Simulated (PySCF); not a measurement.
**Pm: atomic calculation**

System: Pm, configuration 1s2 2s2 2p6 3s2 3p6 3d10 4s2 4p6 4d10 4f5 5s2 5p6 6s1 7s1, multiplicity 8.
Method: unrestricted LDA, cc-pVDZ-X2C, spin-free X2C-1e, Gaussian nucleus (PySCF).

Input:
```python
from pyscf import gto, scf, dft, mp, cc
import basis_set_exchange as bse
mol = gto.M(atom="Pm 0 0 0", charge=0, spin=7, symmetry="D2h",
            basis=gto.basis.parse(bse.get_basis("cc-pVDZ-X2C", elements=["Pm"], fmt="nwchem")),
            nucmod="G")
mf = dft.UKS(mol, xc="LDA,VWN").sfx2c1e()
mf.irrep_nelec = {'Ag': (11, 9), 'B1g': (2, 2), 'B2g': (2, 2), 'B3g': (2, 2), 'Au': (1, 0), 'B1u': (6, 4), 'B2u': (6, 4), 'B3u': (4, 4)}
mf.kernel()
```

The script is an equivalent of what the driver set up; the driver started from orbitals of its own, so the log can be shorter than this script's would be, and it computed the properties (radii, ⟨L²⟩, response) afterwards. It held the occupations shell by shell, which the script's counts by irreducible representation don't always enforce.

Hardware: 1 CPU thread, shared host.

Output (extracts):
```
damping factor = 0
level_shift factor = 0
DIIS = <class 'pyscf.scf.diis.CDIIS'>
diis_start_cycle = 1
diis_space = 10
diis_damp = 0
SCF conv_tol = 1e-09
SCF conv_tol_grad = None
number electrons alpha = 34  beta = 27
XC functionals = LDA,VWN
    P. A. M. Dirac.,  Math. Proc. Cambridge Philos. Soc. 26, 376 (1930)
    F. Bloch.,  Z. Phys. 57, 545 (1929)
    S. H. Vosko, L. Wilk, and M. Nusair.,  Can. J. Phys. 58, 1200 (1980)
cycle= 1 E= -10011.8939974934  delta_E= -0.0163  |g|= 0.244  |ddm|= 1.14
cycle= 2 E= -10011.8758122012  delta_E= 0.0182  |g|= 0.397  |ddm|= 0.427
cycle= 3 E= -10011.9037026002  delta_E= -0.0279  |g|= 0.011  |ddm|= 0.305
cycle= 4 E= -10011.9037304192  delta_E= -2.78e-05  |g|= 0.000517  |ddm|= 0.0144
cycle= 5 E= -10011.9037305217  delta_E= -1.02e-07  |g|= 4.77e-05  |ddm|= 0.00127
cycle= 6 E= -10011.9037305226  delta_E= -9e-10  |g|= 9.94e-06  |ddm|= 0.000124
converged SCF energy = -10011.9037305226  <S^2> = 15.751414  2S+1 = 8.0003535
```

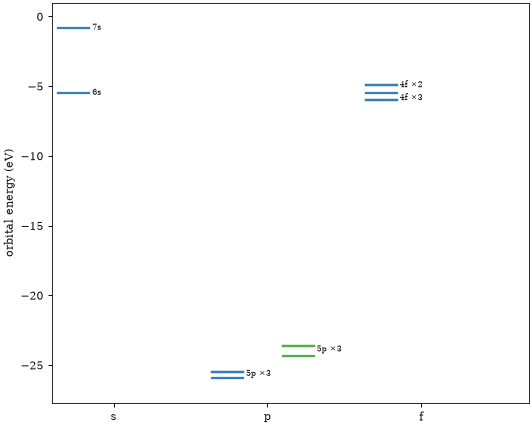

*Orbital energies of the mean field, from the top down to −25.9 eV, by angular momentum, α spin at the left of each column and β at the right; ×n counts the orbitals under one label. Empty levels that the record names by l alone aren't drawn.*

The highest filled orbital is 7s α at −0.796 eV, the lowest empty one f α at −5.69 eV.

Results in brief:

```tsv
quantity	value
outcome	converged
total energy	−10011.9037 hartree
⟨S²⟩	15.751
⟨L²⟩	24.01
SCF iterations	6
CPU time	2.8 s (integrals apart)
```

Notes:

The driver held the occupations shell by shell, and empty f and d levels lie below the filled 7s. The script shown fixes the counts by irreducible representation only, so by itself it can fall to another configuration. This is not the ground configuration of the species. ⟨L²⟩ departs from that of the intended term, so the determinant mixes terms.
